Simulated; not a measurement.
**Simulated STM of Ir(100)-(2x1)-Ag surface alloy**

What would an STM show on Ir(100)-(2x1)-Ag surface alloy at several biases?

Calculated with an electronic-structure code; plane-wave DFT, PBE, built-in PAW, in the first sound run; inputs show where later runs differ.

**1. Starting point**

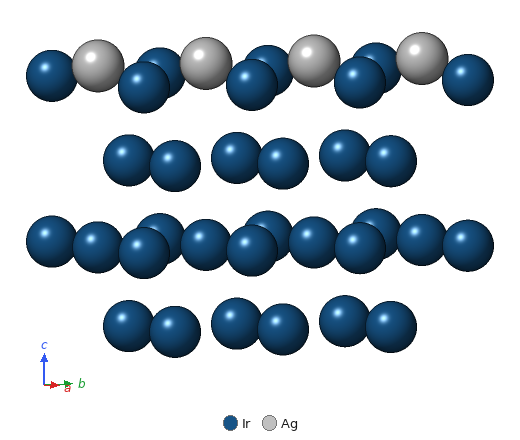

The cell as given, from the side, with the c axis up (iridium blue, silver light grey). 1×3×1 cells are drawn. Some periodic images of atoms are drawn too.

The cell holds 8 atoms: 7 Ir and 1 Ag. Cell: a = 5.431 Å, b = 2.715 Å, c = 23.124 Å, α = 90.0°, β = 90.0°, γ = 90.0°. Vacuum lies along c.

**2. Relaxing the slab**

The structure is relaxed first, because levels and dipoles at a surface follow the positions of the outer atoms.

File input.yaml:

```yaml
crystal:
  lattice:
    - [5.4305800795, 0.0, 0.0]
    - [0.0, 2.7152900398, 0.0]
    - [0.0, 0.0, 23.124]
  atoms:
    - { symbol: Ir, position: [0.25, 0.5, 0.3675834631] }
    - { symbol: Ir, position: [0.75, 0.5, 0.3675834631] }
    - { symbol: Ir, position: [0.0, 0.0, 0.4506140806] }
    - { symbol: Ir, position: [0.5, 0.0, 0.4506140806] }
    - { symbol: Ir, position: [0.25, 0.5, 0.5336446981] }
    - { symbol: Ir, position: [0.75, 0.5, 0.5336446981] }
    - { symbol: Ir, position: [0.0, 0.0, 0.6166753157] }
    - { symbol: Ag, position: [0.5, 0.0, 0.6324165369] }
kpoints:
  mp_grid: { grid: [5, 10, 1] }
hamiltonian:
  xc: pbe
scf:
  occupations: { method: fermi_dirac, width: 0.1 }
  convergence: { dr2_threshold: 1.0e-08 }
efield:
  axis: 3
  dipole_correction: true
  ramp_position: 0.97
  ramp_width: 0.06
relax:
  f_tol: 0.015
  max_steps: 90
  constraints: [{ sites: [0, 1, 2, 3] }]
output:
  write_potential: true
  write_density: true
  volumetric_format: npy
```

The run is started by

```bash
$ dft run input.yaml --threads 4 --pin off --max-ram 6144MiB --backend cpu --events-out ev --progress --plain --runs-dir out
```

Numbers of over 12 decimals in the logs are rounded to 6 here.

Output:

```text
Engine: dft, x86_64-unknown-linux-gnu
Pseudopotentials: kind: paw
Pseudopotential: Ir, paw, valence charge 17, recommended cutoff 420 eV (normal), Ir.paw
Pseudopotential: Ag, paw, valence charge 19, recommended cutoff 420 eV (normal), Ag.paw
Functional definition: PBE
  parameter kappa = 0.804
  parameter beta = 0.066725
  exchange = pbe_x(kappa = kappa, mu = beta*pi^2/3)
  correlation = pbe_c(beta = beta)
Crystal: 8 atoms, lattice volume = 340.977 Å³
Basis set: ecut = 420 eV, 6703 PW (Γ), exchange–correlation on 80×40×320 points (8 copies of the dense FFT grid, shifted against one another)
Bands: 83, of which v1, the nominal top of the filled ones, is band 69 counted from 1 (68 counted from 0)
Symmetry: 4 space group operations
Space group: Pmm2 (ITA 25), of the structure as read, at distance tolerance 7.0e-5 Å
k-points: 18 of 50
Non-local potential: Ir, projectors of the file, l = 0: 3, l = 1: 2, l = 2: 2, l = 3: 1
Non-local potential: Ag, projectors of the file, l = 0: 3, l = 1: 2, l = 2: 2, l = 3: 1
PAW form: soft (Blöchl's): semilocal exchange-correlation on the pseudo side does not see the compensation charge
PAW one-centre angular grid: Ir, 590 points (default); XC on 64 Gauss nodes
PAW one-centre angular grid: Ag, 590 points (default); XC on 64 Gauss nodes
Initial density: superposition of atomic densities (neutral atoms: chi_scale 0, normalization atom), corrected by the library's trained network
Initial wavefunctions: pseudopotential atomic-orbital guess
Functional: x = pbe(κ = 0.804, μ = 0.219515), c = pbe(β = 0.066725)
SCF iter   1: F=—  HF=-91132.776868 eV  |F-HF|=—  |Δ(HF+E_count)|=         —  Δρ=8.90e-3  dr2=2.76e0  ethr=1.77e-3  p=0.053 e·Å  D=2.83e-2 V/Å  ΔV_dip=-0.65 eV  dr2_dipole=7.48e-1  V_vac-E_F(+/−)=4.65/5.31 eV  ⟨swp⟩=8.1  Hψ=6522  notcnv=0  defer=12
efield: sawtooth ramp at fractional position 0.9700 (set: `efield.ramp_position`, or a place that a band, a saddle search or an elastic batch's reference lends), width 0.0600; the density the first Hamiltonian is built on has a dipole p = 0.053 e·Å; the dipole correction subtracts the counter field D = 2.83e-2 V/Å, which shifts the + side's vacuum level by -0.65 eV against the − side's; the planar-averaged density in the ramp window peaks in size at 4.9e-6 e/Å³
preconditioner: auto → LDOS  [metal: Δε(μ)=0.035 eV  Ē_g=6.243 eV  σ=0.100 eV  W_gap=0.09  n_scr=58 (ndim 8)  ℏωp=17.3 eV  f_vac=0.589  D(μ)=10.40/eV (n_scr^D=58)  β→1.0]
SCF iter   2: F=—  HF=-91132.722632 eV  |F-HF|=—  |Δ(HF+E_count)|=   5.42e-2  Δρ=3.39e-3  dr2=7.16e-2  ethr=1.77e-3  p=0.035 e·Å  D=1.86e-2 V/Å  ΔV_dip=-0.43 eV  dr2_dipole=4.87e-3  V_vac-E_F(+/−)=5.02/5.45 eV  ⟨swp⟩=2.1  Hψ=1793  notcnv=0  defer=20
SCF iter   3: F=—  HF=-91132.723861 eV  |F-HF|=—  |Δ(HF+E_count)|=   1.23e-3  Δρ=2.55e-3  dr2=5.70e-2  ethr=5.19e-5  p=0.037 e·Å  D=1.95e-2 V/Å  ΔV_dip=-0.45 eV  dr2_dipole=6.40e-3  V_vac-E_F(+/−)=4.99/5.44 eV  ⟨swp⟩=3.2  Hψ=3401  notcnv=0  defer=24
SCF iter   4: F=—  HF=-91132.715285 eV  |F-HF|=—  |Δ(HF+E_count)|=   8.58e-3  Δρ=4.08e-4  dr2=9.82e-4  ethr=4.13e-5  p=0.035 e·Å  D=1.86e-2 V/Å  ΔV_dip=-0.43 eV  dr2_dipole=9.75e-7  V_vac-E_F(+/−)=5.05/5.48 eV  ⟨swp⟩=2.2  Hψ=2354  notcnv=0  defer=24
SCF iter   5: F=—  HF=-91132.715160 eV  |F-HF|=—  |Δ(HF+E_count)|=   1.25e-4  Δρ=1.32e-4  dr2=1.91e-4  ethr=7.11e-7  p=0.036 e·Å  D=1.89e-2 V/Å  ΔV_dip=-0.44 eV  dr2_dipole=1.67e-5  V_vac-E_F(+/−)=5.06/5.49 eV  ⟨swp⟩=3.2  Hψ=2896  notcnv=0  defer=24
SCF iter   6: F=—  HF=-91132.715187 eV  |F-HF|=—  |Δ(HF+E_count)|=   2.69e-5  Δρ=4.98e-5  dr2=3.17e-5  ethr=1.39e-7  p=0.036 e·Å  D=1.91e-2 V/Å  ΔV_dip=-0.44 eV  dr2_dipole=1.04e-6  V_vac-E_F(+/−)=5.06/5.50 eV  ⟨swp⟩=2.0  Hψ=2098  notcnv=0  defer=24
SCF iter   7: F=—  HF=-91132.715202 eV  |F-HF|=—  |Δ(HF+E_count)|=   1.48e-5  Δρ=1.83e-5  dr2=2.27e-6  ethr=2.30e-8  p=0.036 e·Å  D=1.92e-2 V/Å  ΔV_dip=-0.44 eV  dr2_dipole=8.57e-8  V_vac-E_F(+/−)=5.06/5.51 eV  ⟨swp⟩=2.1  Hψ=2026  notcnv=0  defer=24
SCF iter   8: F=—  HF=-91132.714854 eV  |F-HF|=—  |Δ(HF+E_count)|=   3.47e-4  Δρ=6.53e-6  dr2=2.76e-7  ethr=1.64e-9  p=0.036 e·Å  D=1.93e-2 V/Å  ΔV_dip=-0.45 eV  dr2_dipole=2.49e-8  V_vac-E_F(+/−)=5.06/5.51 eV  ⟨swp⟩=2.1  Hψ=2276  notcnv=0  defer=23
SCF iter   9: F=—  HF=-91132.714854 eV  |F-HF|=—  |Δ(HF+E_count)|=   3.45e-7  Δρ=2.46e-6  dr2=4.41e-8  ethr=2.00e-10  p=0.036 e·Å  D=1.94e-2 V/Å  ΔV_dip=-0.45 eV  dr2_dipole=2.52e-9  V_vac-E_F(+/−)=5.06/5.51 eV  ⟨swp⟩=3.0  Hψ=2641  notcnv=0  defer=23
SCF iter  10: F=-91132.714855 eV  HF=-91132.714854 eV  |F-HF|=3.11e-8  |Δ(HF+E_count)|=   2.19e-8  Δρ=9.04e-7  dr2=5.83e-9  ethr=7.25e-12  p=0.036 e·Å  D=1.94e-2 V/Å  ΔV_dip=-0.45 eV  dr2_dipole=2.03e-11  V_vac-E_F(+/−)=5.06/5.51 eV  ⟨swp⟩=10.6  Hψ=10803  notcnv=0
SCF 1 converged in 10 iterations: F = -91132.714855 eV  dr2 = 5.83e-9
  greatest PAW one-centre occupation: 1.000 electrons in one spin orbital (limit 2), on the Ag atom at site 7 (counted from 0), in its partial waves of l = 0
relax step   1: F+E_penalty+E_count = -91132.71485451 eV  Δ(F+E_penalty+E_count) = +0.000e0 eV  max|allowed force component| = 9.834e-1 eV/Å  Δτ_max = 0.0000 Å  (10 SCF iters, accepted)
Initial density: handed on by an earlier stage of this run
Initial wavefunctions: those handed on with the density
iter 1 solved again at ethr=1.38e-3 eV; its pass at ethr=3.10e-3 eV (dr2=1.90e0 eV) is discarded
SCF iter   1: F=—  HF=-91132.764788 eV  |F-HF|=—  |Δ(HF+E_count)|=         —  Δρ=8.85e-3  dr2=1.41e0  ethr=1.38e-3  p=0.036 e·Å  D=1.94e-2 V/Å  ΔV_dip=-0.45 eV  dr2_dipole=4.38e-1  V_vac-E_F(+/−)=5.03/5.48 eV  ⟨swp⟩=1.1  Hψ=5246  notcnv=0  defer=26
efield: sawtooth ramp at fractional position 0.9700 (set: `efield.ramp_position`, or a place that a band, a saddle search or an elastic batch's reference lends), width 0.0600; the density the first Hamiltonian is built on has a dipole p = 0.036 e·Å; the dipole correction subtracts the counter field D = 1.94e-2 V/Å, which shifts the + side's vacuum level by -0.45 eV against the − side's; the planar-averaged density in the ramp window peaks in size at 2.0e-6 e/Å³
preconditioner: auto → LDOS  [metal: Δε(μ)=0.016 eV  Ē_g=6.407 eV  σ=0.100 eV  W_gap=0.04  n_scr=58 (ndim 8)  ℏωp=17.3 eV  f_vac=0.596  D(μ)=9.97/eV (n_scr^D=46)  β→1.0]
SCF iter   2: F=—  HF=-91132.737757 eV  |F-HF|=—  |Δ(HF+E_count)|=   2.70e-2  Δρ=4.22e-3  dr2=1.23e-1  ethr=1.02e-3  p=0.042 e·Å  D=2.22e-2 V/Å  ΔV_dip=-0.51 eV  dr2_dipole=4.73e-3  V_vac-E_F(+/−)=5.02/5.53 eV  ⟨swp⟩=2.4  Hψ=2357  notcnv=0  defer=26
[...]
SCF iter   6: F=—  HF=-91132.773629 eV  |F-HF|=—  |Δ(HF+E_count)|=   3.42e-4  Δρ=3.01e-5  dr2=4.04e-6  ethr=6.61e-9  p=0.040 e·Å  D=2.13e-2 V/Å  ΔV_dip=-0.49 eV  dr2_dipole=1.12e-7  V_vac-E_F(+/−)=5.04/5.53 eV  ⟨swp⟩=2.8  Hψ=2913  notcnv=0  defer=24
SCF iter   7: F=—  HF=-91132.773633 eV  |F-HF|=—  |Δ(HF+E_count)|=   3.87e-6  Δρ=8.17e-6  dr2=3.63e-7  ethr=5.44e-10  p=0.040 e·Å  D=2.14e-2 V/Å  ΔV_dip=-0.49 eV  dr2_dipole=9.93e-9  V_vac-E_F(+/−)=5.04/5.53 eV  ⟨swp⟩=2.9  Hψ=2922  notcnv=0  defer=24
SCF iter   8: F=—  HF=-91132.773634 eV  |F-HF|=—  |Δ(HF+E_count)|=   4.71e-7  Δρ=2.90e-6  dr2=5.16e-8  ethr=4.89e-11  p=0.040 e·Å  D=2.14e-2 V/Å  ΔV_dip=-0.50 eV  dr2_dipole=4.70e-10  V_vac-E_F(+/−)=5.04/5.53 eV  ⟨swp⟩=3.2  Hψ=3202  notcnv=0  defer=24
SCF iter   9: F=-91132.773634 eV  HF=-91132.773634 eV  |F-HF|=1.98e-8  |Δ(HF+E_count)|=   1.23e-7  Δρ=9.94e-7  dr2=9.79e-9  ethr=1.35e-12  p=0.040 e·Å  D=2.14e-2 V/Å  ΔV_dip=-0.50 eV  dr2_dipole=1.69e-9  V_vac-E_F(+/−)=5.04/5.53 eV  ⟨swp⟩=10.5  Hψ=10648  notcnv=0
SCF 3 converged in 9 iterations: F = -91132.773634 eV  dr2 = 9.79e-9
relax step   3: F+E_penalty+E_count = -91132.77363396 eV  Δ(F+E_penalty+E_count) = -5.878e-2 eV  max|allowed force component| = 1.077e-1 eV/Å  Δτ_max = 0.0950 Å  (9 SCF iters, accepted)
[...]
relax step   4: F+E_penalty+E_count = -91132.77351445 eV  Δ(F+E_penalty+E_count) = +1.195e-4 eV  max|allowed force component| = 8.537e-2 eV/Å  Δτ_max = 0.0145 Å  (7 SCF iters, rejected (line search))
SCF iter   1: F=—  HF=-91132.774845 eV  |F-HF|=—  |Δ(HF+E_count)|=         —  Δρ=4.58e-4  dr2=1.58e-3  ethr=5.72e-6  p=0.040 e·Å  D=2.14e-2 V/Å  ΔV_dip=-0.49 eV  dr2_dipole=4.13e-4  V_vac-E_F(+/−)=5.03/5.53 eV  ⟨swp⟩=3.0  Hψ=2960  notcnv=0  defer=24
efield: sawtooth ramp at fractional position 0.9700 (set: `efield.ramp_position`, or a place that a band, a saddle search or an elastic batch's reference lends), width 0.0600; the density the first Hamiltonian is built on has a dipole p = 0.040 e·Å; the dipole correction subtracts the counter field D = 2.14e-2 V/Å, which shifts the + side's vacuum level by -0.49 eV against the − side's; the planar-averaged density in the ramp window peaks in size at 3.3e-6 e/Å³
preconditioner: auto → LDOS  [metal: Δε(μ)=0.005 eV  Ē_g=6.308 eV  σ=0.100 eV  W_gap=0.01  n_scr=58 (ndim 8)  ℏωp=17.3 eV  f_vac=0.591  D(μ)=10.11/eV (n_scr^D=50)  β→1.0]
SCF iter   2: F=—  HF=-91132.774801 eV  |F-HF|=—  |Δ(HF+E_count)|=   4.33e-5  Δρ=1.83e-4  dr2=2.47e-4  ethr=1.15e-6  p=0.040 e·Å  D=2.14e-2 V/Å  ΔV_dip=-0.50 eV  dr2_dipole=2.73e-5  V_vac-E_F(+/−)=5.03/5.53 eV  ⟨swp⟩=2.0  Hψ=2381  notcnv=0  defer=24
SCF iter   3: F=—  HF=-91132.774797 eV  |F-HF|=—  |Δ(HF+E_count)|=   4.67e-6  Δρ=1.37e-4  dr2=1.75e-4  ethr=1.79e-7  p=0.040 e·Å  D=2.13e-2 V/Å  ΔV_dip=-0.49 eV  dr2_dipole=5.55e-7  V_vac-E_F(+/−)=5.03/5.53 eV  ⟨swp⟩=2.4  Hψ=2698  notcnv=0  defer=24
SCF iter   4: F=—  HF=-91132.774751 eV  |F-HF|=—  |Δ(HF+E_count)|=   4.59e-5  Δρ=2.09e-5  dr2=3.63e-6  ethr=1.27e-7  p=0.040 e·Å  D=2.14e-2 V/Å  ΔV_dip=-0.49 eV  dr2_dipole=4.24e-7  V_vac-E_F(+/−)=5.03/5.53 eV  ⟨swp⟩=2.8  Hψ=2478  notcnv=0  defer=24
SCF iter   5: F=—  HF=-91132.774399 eV  |F-HF|=—  |Δ(HF+E_count)|=   3.52e-4  Δρ=8.41e-6  dr2=2.19e-7  ethr=2.63e-9  p=0.040 e·Å  D=2.14e-2 V/Å  ΔV_dip=-0.49 eV  dr2_dipole=2.94e-9  V_vac-E_F(+/−)=5.03/5.53 eV  ⟨swp⟩=2.7  Hψ=2719  notcnv=0  defer=24
SCF iter   6: F=—  HF=-91132.774399 eV  |F-HF|=—  |Δ(HF+E_count)|=   3.44e-7  Δρ=2.40e-6  dr2=4.05e-8  ethr=1.59e-10  p=0.040 e·Å  D=2.14e-2 V/Å  ΔV_dip=-0.49 eV  dr2_dipole=1.56e-10  V_vac-E_F(+/−)=5.03/5.53 eV  ⟨swp⟩=2.5  Hψ=2473  notcnv=0  defer=24
SCF iter   7: F=-91132.774399 eV  HF=-91132.774399 eV  |F-HF|=1.46e-8  |Δ(HF+E_count)|=   6.90e-8  Δρ=8.51e-7  dr2=5.04e-9  ethr=7.25e-12  p=0.040 e·Å  D=2.14e-2 V/Å  ΔV_dip=-0.49 eV  dr2_dipole=3.77e-12  V_vac-E_F(+/−)=5.03/5.53 eV  ⟨swp⟩=10.1  Hψ=10518  notcnv=0
SCF 5 converged in 7 iterations: F = -91132.774399 eV  dr2 = 5.04e-9
relax step   5: F+E_penalty+E_count = -91132.77439915 eV  Δ(F+E_penalty+E_count) = -7.652e-4 eV  max|allowed force component| = 1.863e-3 eV/Å  Δτ_max = 0.0065 Å  (7 SCF iters, accepted)
NSCF: frozen V_eff on 18 k-points
the band table was solved once a step of the walk had ended and its energy, with any forces and stress, was formed, with the checks that follow a solve (7720 applications of the Hamiltonian). They found nothing against the state; the energy, forces and stress were not computed again (output.eigenvalues in the input reference)
WARN: The output density's exchange-correlation potential varies sharply where the density is thin. Do not read a vacuum level from v_tot or v_xc, or from such a field of the output density. On a cell that repeats whose density bears no net charge and no dipole along the vacuum's axis use v_es (v_loc + v_h of the components); under efield.dipole_correction with no amplitude use v_es + v_field, which holds any externa [...]
SCF converged after 7 iterations
Free energy (F): -91132.774399 eV
Harris-Foulkes:  -91132.774399 eV  (|F-HF|=1.46e-8)
Internal energy: -91132.440980 eV  (E = F + TS)
E sigma→0 (E₀):  -91132.607690 eV
Entropy (-TS):   -0.333419 eV (-41.677 meV/atom)
Fermi energy:    4.813604 eV
Dipole field:    D = 0.021374 V/Å  (p = 0.040277 e·Å, saw-weighted, corrected)
Work function:   Φ+ = 5.0341 eV   Φ− = 5.5283 eV
Levels:          The Fermi level and band energies are counted from a zero that moves with the ramp; work functions are not
--- Per-component energies (eV) ---
  E_band       = -3472.814454
  E_kinetic    = 4878.311089
  E_local      = -208503.380046  (includes V_loc(G=0)·N_el)
  E_nonlocal   = 592.630509
  E_hartree    = 101959.891605
  E_xc         = -2052.708335
  E_vxc        = -2324.569964  (∫ρ·V_xc dr)
  E_paw        = -68466.625785  (= ΣΔE_a)
  E_vpaw       = -2035.899793  (= ΣTr[D̂ρ^β])
  E_aug_tail   = 0.000700  (compensation charges beyond the density's cutoff)
  E_efield     = 0.000430  (sawtooth field / dipole correction)
  E_vefield    = 0.291392  (∫n·V_field dr)
  E_ewald      = 80459.438851
  E_smearing   = -0.333419  (= −TS)
  E_closure    = 0.000000  (closes the sum)
  Σ components = -91132.774399   (vs F -91132.774399, Δ=0.00e0)
--- Forces (eV/Å), atoms counted from 1 ---
  atom   1  Ir    -0.01933412     0.00000000     0.63800289
  atom   2  Ir     0.01933412     0.00000000     0.63800289
  atom   3  Ir     0.00000000    -0.00000000    -0.79509292
  atom   4  Ir     0.00000000    -0.00000000    -0.47920643
  atom   5  Ir    -0.00186282     0.00000000    -0.00025114
  atom   6  Ir     0.00186282    -0.00000000    -0.00025114
  atom   7  Ir     0.00000000    -0.00000000    -0.00171643
  atom   8  Ag     0.00000000     0.00000000     0.00053427
  max |Σ_I F_I| component: 2.20e-5 eV/Å
--- Band table (eV; the first three rows and the last of 18) ---
  k-point 0: bands = [... 65 lower, 4.2166, 4.2453, 4.7412, 4.8122, 4.8566, 5.2873, 5.3810, 5.6043, ... 10 higher]
  k-point 1: bands = [... 65 lower, 3.8899, 4.3875, 4.4952, 4.6245, 4.8771, 4.9718, 5.1324, 5.5241, ... 10 higher]
  k-point 2: bands = [... 65 lower, 3.8323, 4.3468, 4.4951, 4.5804, 4.8160, 4.8658, 5.3058, 5.4718, ... 10 higher]
  k-point 17: bands = [... 65 lower, 4.7152, 5.0140, 5.0253, 5.5569, 5.6389, 5.7618, 6.0327, 7.7745, ... 10 higher]
--- Relaxed structure (5 steps of the walk, 3 accepted, 0 SCFs on fresh bases) ---
  F+E_penalty+E_count = -91132.77439915 eV   max|allowed force component| = 1.863e-3 eV/Å
  atoms:
    - { symbol: Ir, position: [0.25, 0.500000, 0.3675834631] }
    - { symbol: Ir, position: [0.75, 0.500000, 0.3675834631] }
    - { symbol: Ir, position: [0.0, 0.0, 0.4506140806] }
    - { symbol: Ir, position: [0.5, 0.0, 0.4506140806] }
    - { symbol: Ir, position: [0.251248, 0.500000, 0.534442] }
    - { symbol: Ir, position: [0.748752, 0.500000, 0.534442] }
    - { symbol: Ir, position: [0.0, -1.9834207495596762e-18, 0.612480] }
    - { symbol: Ag, position: [0.5, -1.403023860630591e-19, 0.632120] }
```

The job ended after 53 s (4 threads of Intel Xeon Platinum 8259CL at 2.50GHz (Skylake/Cascade Lake), shared host; peak memory 1.1 GiB; 3.2 min of CPU time).

Relaxation path:

```
step  energy less that of the first step (eV)  largest force component (eV/Å)
   1                                   0.0000                          0.9834
   2                                   0.0086                          1.2268
   3                                  -0.0588                          0.1077
   4                                  -0.0587                          0.0854
   5                                  -0.0595                          0.0019
```

Relaxation steps 2, 4 were tried and not accepted.

Forces are held to the 4 operations that the run works with; a distortion that breaks them can't arise in this run.

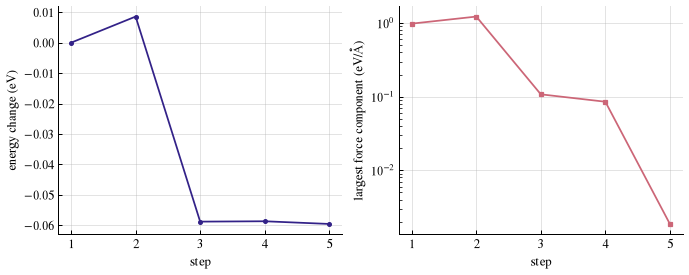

Energy and largest force along the relaxation.

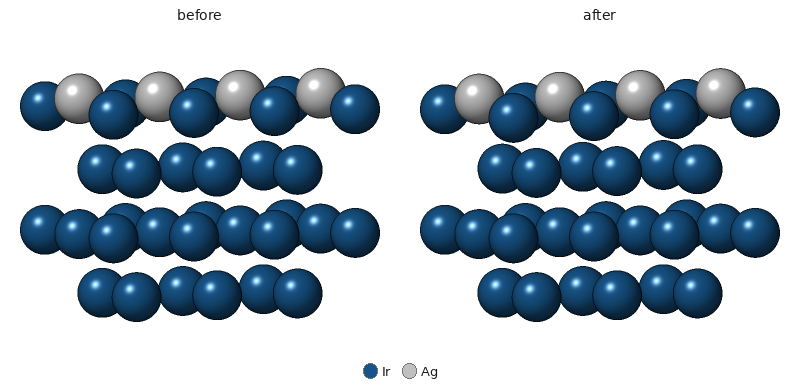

Before and after, at one scale.

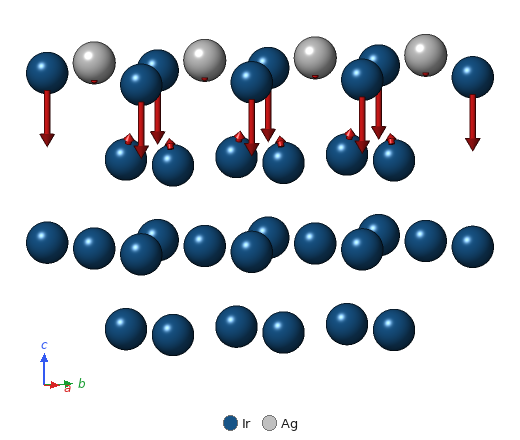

Displacements in the relaxation, exaggerated; the longest in the cell stands for 0.10 Å. 1×3×1 cells are drawn. Some periodic images of atoms are drawn too.

The atoms that moved most (Å):

```
atom      dx     dy      dz  length
 Ir7   0.000  0.000  -0.097   0.097
 Ir6  -0.007  0.000   0.018   0.020
 Ir5   0.007  0.000   0.018   0.020
 Ag8   0.000  0.000  -0.007   0.007
```

This step gave:

| Item | Value |
| --- | --- |
| energy at zero smearing | -91132.6077 eV |
| work function, upper face | 5.034 eV |
| work function, lower face | 5.528 eV |
| dipole along the normal | 0.04028 e·Å |
| step between the vacuum levels | -0.4943 eV |

The relaxation took 5 steps and lowered the energy by 0.060 eV; the largest force on the free atoms ends at 0.0019 eV/Å.

The work function of the upper face is 5.03 eV.

(Part 1 of 3 ends here.)

[Logs are printed without paths, hosts, clocks, repeated set-up lines and the standing remarks that a program may print on its own settings, such as how far it seeks lower states.]

[Hosts, paths, dates, database ids (printed as entryN), source tags and the programs' standing remarks are cut or masked in the printed files.]
